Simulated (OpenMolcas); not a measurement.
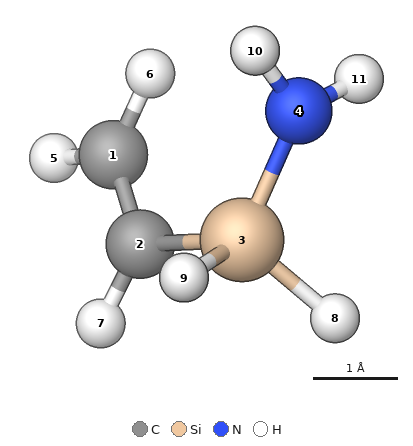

*The structure as given in the input (ball-and-stick view, seen at a tilt; atoms are numbered from 1 in the order of the input).*

Bond lengths as drawn: C–C 1.33 Å, C–H 1.09 Å, C–Si 1.86 Å, H–N 1.01 Å, H–Si 1.49 Å and N–Si 1.72 Å.

Excited-state calculation, with input and output: C$_{2}$H$_{7}$NSi (part 1 of 2)

The run: excited-state calculation of C$_{2}$H$_{7}$NSi, SMILES C=C[SiH2]N. Method and program: CASPT2/6-31G (OpenMolcas 26.06).

Some settings of this run were made unusual or wrong on purpose. The geometry comes from this level: PBE0-D4/def2-TZVP.

**Input file**
```
>>> EXPORT MOLCAS_PRINT=2
&gateway
coord=mol.xyz
basis=6-31G
group=NoSym
ricd
&seward
&rasscf
fileorb=$CurrDir/step2.RasOrb
spin=1
nactel=2 0 0
inactive=19
ras2=2
ciroot=2 2 1
orblisting=Nothing
&caspt2
multistate=all
ipea=3
```

**File mol.xyz**
```
11

C     -0.676100     1.337000    -0.945000
C      0.089300     1.208600     0.135100
Si     0.596500    -0.444500     0.832600
N      0.002900    -1.803700    -0.028600
H     -0.967100     2.304600    -1.344700
H     -1.046800     0.465600    -1.479100
H      0.433000     2.116700     0.631600
H      0.099500    -0.536600     2.232600
H      2.083200    -0.516700     0.836000
H      0.404900    -2.086000    -0.906300
H     -0.953800    -2.102100     0.056300
```

Launched with:
```bash
export MOLCAS_MEM=1860
pymolcas step18.input > step18.log
```

**The program's output**
```
--- Start Module: gateway ---

                                              &GATEWAY

                       available to each process: 1.9 GB of memory, 1 thread

++    Symmetry information:
      ---------------------

                    Character Table for C1

                             E
                    a        1  x, y, xy, Rz, z, xz, Ry, yz, Rx, I
--

++    Basis set information:
      ----------------------

      Basis set label: C.6-31G.........

      Electronic valence basis set:
      ------------------
      Associated Effective Charge   6.000000 au
      Associated Actual Charge      6.000000 au
      Nuclear Model: Point charge

      Shell  nPrim  nBasis  Cartesian Spherical Contaminant
         s      10       3        X
         p       4       2        X

      Basis set label: SI.6-31G.........

      Electronic valence basis set:
      ------------------
      Associated Effective Charge  14.000000 au
      Associated Actual Charge     14.000000 au
      Nuclear Model: Point charge

      Shell  nPrim  nBasis  Cartesian Spherical Contaminant
         s      16       4        X
         p      10       3        X

      Basis set label: N.6-31G.........

      Electronic valence basis set:
      ------------------
      Associated Effective Charge   7.000000 au
      Associated Actual Charge      7.000000 au
      Nuclear Model: Point charge

      Shell  nPrim  nBasis  Cartesian Spherical Contaminant
         s      10       3        X
         p       4       2        X

      Basis set label: H.6-31G.........

      Electronic valence basis set:
      ------------------
      Associated Effective Charge   1.000000 au
      Associated Actual Charge      1.000000 au
      Nuclear Model: Point charge

      Shell  nPrim  nBasis  Cartesian Spherical Contaminant
         s       4       2        X
--

++    Molecular structure info:
      -------------------------

                    ************************************************
                    **** Cartesian Coordinates / bohr, angstrom ****
                    ************************************************

     Center  Label                x              y              z                     x              y              z
        1      C1              -1.277644       2.526564      -1.785791             -0.676100       1.337000      -0.945000
        2      C2               0.168753       2.283923       0.255302              0.089300       1.208600       0.135100
        3      SI3              1.127222      -0.839983       1.573386              0.596500      -0.444500       0.832600
        4      N4               0.005480      -3.408499      -0.054046              0.002900      -1.803700      -0.028600
        5      H5              -1.827554       4.355063      -2.541115             -0.967100       2.304600      -1.344700
        6      H6              -1.978165       0.879856      -2.795094             -1.046800       0.465600      -1.479100
        7      H7               0.818251       3.999983       1.193551              0.433000       2.116700       0.631600
        8      H8               0.188028      -1.014027       4.219003              0.099500      -0.536600       2.232600
        9      H9               3.936677      -0.976421       1.579811              2.083200      -0.516700       0.836000
       10      H10              0.765150      -3.941969      -1.712659              0.404900      -2.086000      -0.906300
       11      H11             -1.802421      -3.972393       0.106392             -0.953800      -2.102100       0.056300

                    ***************************************
                    *    InterNuclear Distances / bohr    *
                    ***************************************

               1 C1            2 C2            3 SI3           4 N4            5 H5            6 H6
    1 C1       0.000000
    2 C2       2.513364        0.000000
    3 SI3      5.329267        3.523464        0.000000
    4 N4       6.314295        5.703159        3.241005        0.000000
    5 H5       2.053369        4.011833        7.255916        8.355742        0.000000
    6 H6       2.054524        3.985671        5.628934        5.462434        3.487728        0.000000
    7 H7       3.929405        2.060831        4.864670        7.556633        4.590653        5.784845
    8 H8       7.123309        5.156333        2.812768        4.901608        8.865037        7.581341
    9 H9       7.126523        5.155718        2.812774        4.902938        8.867532        7.587551
   10 H10      6.783824        6.556698        4.533376        1.900706        8.732078        5.652207
   11 H11      6.789123        6.561188        4.532866        1.900585        8.738218        5.656309

               7 H7            8 H8            9 H9           10 H10          11 H11
    7 H7       0.000000
    8 H8       5.889893        0.000000
    9 H9       5.885438        4.584661        0.000000
   10 H10      8.457155        6.640069        5.449166        0.000000
   11 H11      8.462188        5.443104        6.639583        3.146790        0.000000

                    *******************************************
                    *    InterNuclear Distances / angstrom    *
                    *******************************************

               1 C1            2 C2            3 SI3           4 N4            5 H5            6 H6
    1 C1       0.000000
    2 C2       1.330015        0.000000
    3 SI3      2.820127        1.864537        0.000000
    4 N4       3.341381        3.017982        1.715066        0.000000
    5 H5       1.086596        2.122971        3.839665        4.421668        0.000000
    6 H6       1.087207        2.109126        2.978703        2.890596        1.845626        0.000000
    7 H7       2.079351        1.090545        2.574272        3.998798        2.429269        3.061208
    8 H8       3.769493        2.728614        1.488453        2.593819        4.691176        4.011873
    9 H9       3.771194        2.728288        1.488456        2.594523        4.692496        4.015159
   10 H10      3.589845        3.469655        2.398959        1.005810        4.620817        2.991019
   11 H11      3.592649        3.472031        2.398689        1.005746        4.624066        2.993190

               7 H7            8 H8            9 H9           10 H10          11 H11
    7 H7       0.000000
    8 H8       3.116797        0.000000
    9 H9       3.114440        2.426098        0.000000
   10 H10      4.475334        3.513773        2.883575        0.000000
   11 H11      4.477997        2.880367        3.513516        1.665210        0.000000

                    **************************************
                    *    Valence Bond Angles / degree    *
                    **************************************
                          Atom centers                 Phi
                      2 C2       1 C1       5 H5       122.60
                      2 C2       1 C1       6 H6       121.18
                      5 H5       1 C1       6 H6       116.21
                      1 C1       2 C2       7 H7       118.08
                      8 H8       3 SI3      9 H9       109.17
                     10 H10      4 N4      11 H11      111.75

           ***************************************************************
           *              Valence Dihedral Angles / degree               *
           ***************************************************************
                    Atom centers                       Phi1     Phi2     Theta
           5 H5       1 C1       2 C2       7 H7        122.60   118.08    -0.00
           6 H6       1 C1       2 C2       7 H7        121.18   118.08  -180.00
--

            Nuclear Potential Energy            159.29322783 au

--- Stop Module: gateway /rc=_RC_ALL_IS_WELL_ ---

--- Start Module: seward ---

                                              &SEWARD

                       available to each process: 1.9 GB of memory, 1 thread

               SEWARD will generate:
                  Multipole Moment integrals up to order  2
                  Kinetic Energy integrals
                  Nuclear Attraction integrals (point charge)
                  One-Electron Hamiltonian integrals
                  Velocity integrals
                  Orbital angular momentum around (  0.2520  -0.1941   0.3416 )
                  Velocity quadrupole around (  0.2520  -0.1941   0.3416 )
                  RI decomposed two-electron repulsion integrals stored Cholesky style
                   - acCD auxiliary basis
                   - CD Threshold:   1.00E-04

                   Integrals are discarded if absolute value <: 1.00E-14
                   Integral cutoff threshold is set to       <: 1.00E-16

            Nuclear Potential Energy            159.29322783 au

      Basis set specifications :
      Symmetry species         a
      Basis functions           54

--- Stop Module: seward /rc=_RC_ALL_IS_WELL_ ---

--- Start Module: rasscf ---

                                              &RASSCF

                       available to each process: 1.9 GB of memory, 1 thread

      Header of the ONEINT file:
      --------------------------

      OrdInt status: non-squared

      Cartesian coordinates in angstrom:
      -----------------------------------------------------
      No.  Label        X            Y            Z
      -----------------------------------------------------
       1   C1        -0.67610000   1.33700000  -0.94500000
       2   C2         0.08930000   1.20860000   0.13510000
       3   SI3        0.59650000  -0.44450000   0.83260000
       4   N4         0.00290000  -1.80370000  -0.02860000
       5   H5        -0.96710000   2.30460000  -1.34470000
       6   H6        -1.04680000   0.46560000  -1.47910000
       7   H7         0.43300000   2.11670000   0.63160000
       8   H8         0.09950000  -0.53660000   2.23260000
       9   H9         2.08320000  -0.51670000   0.83600000
      10   H10        0.40490000  -2.08600000  -0.90630000
      11   H11       -0.95380000  -2.10210000   0.05630000
      -----------------------------------------------------
      Nuclear repulsion energy =  159.29322783

++    Wave function specifications:
      -----------------------------

      Number of closed shell electrons          38
      Number of electrons in active shells       2
      Max number of holes in RAS1 space          0
      Max nr of electrons in RAS3 space          0
      Number of inactive orbitals               19
      Number of active orbitals                  2
      Number of secondary orbitals              33
      Spin quantum number                      0.0
      State symmetry                             1
--

++    Orbital specifications:
      -----------------------

      Symmetry species                           1
                                                 a
      Frozen orbitals                            0
      Inactive orbitals                         19
      Active orbitals                            2
      RAS1 orbitals                              0
      RAS2 orbitals                              2
      RAS3 orbitals                              0
      Secondary orbitals                        33
      Deleted orbitals                           0
      Number of basis functions                 54
--

++    CI expansion specifications:
      ----------------------------

      Number of CSFs                             3
      Number of spin combinations                3
      Number of determinants                     4
      Number of root(s) required                 2
      Root chosen for geometry opt.              2
      CI roots used                              1     2
      weights                                0.500 0.500
      highest root included in the CI            2
      max. size of the explicit Hamiltonian      3
--

++    Optimization specifications:
      ----------------------------

      RASSCF algorithm: LK RI/DF
      Maximum number of macro iterations       200
      Maximum number of SX iterations          100
      Threshold for RASSCF energy            1.000E-08
      Threshold for max MO rotation          1.000E-01
      Threshold for max BLB element          1.000E-04
      Level shift parameter                  5.000E-01
      Make Quasi-Newton update
--

      The MO-coefficients are taken from the file:
      step2.RasOrb
      Title: RASSCF average (pseudo-natural) orbitals

      Total molecular charge    0.00

      ************************************************************************************************************************
      *                                            Wave function control section                                             *
      ************************************************************************************************************************

                                         RASSCF iterations: Energy and convergence statistics
                                         ----------------------------------------------------

          iter iter root      energy       change     param      element    value   shift minimum  type update hh:mm:ss
 Nr of preliminary CI iterations:   1
        1   1    3    0  -422.93202715    0.00E+00   1.19E-05   19  23 1 -5.00E-06   0.26   0.00    SX    NO    0:00:00
        2   1    3    0  -422.93202715   -4.89E-10   9.99E-06   19  23 1 -2.70E-06   0.26   0.00    SX    NO    0:00:00
        3   1    2    0  -422.93202715   -2.39E-10   8.34E-06   21  22 1 -2.24E-06   0.26   0.00    SX    NO    0:00:00
        4   1    2    0  -422.93202715   -1.41E-10   6.95E-06   21  22 1 -1.87E-06   0.26   0.00    SX    NO    0:00:00
      Convergence after  4 iterations
        5   1    2    0  -422.93202715   -8.99E-11   6.95E-06   21  22 1 -1.55E-06   0.26   0.00    SX    NO    0:00:00
```

Cost: the OpenMolcas run behind this (11 atoms in its input) took 3.6 s on one thread of Intel Xeon Platinum 8259CL (Skylake/Cascade Lake). The host was shared, so the time is rough.
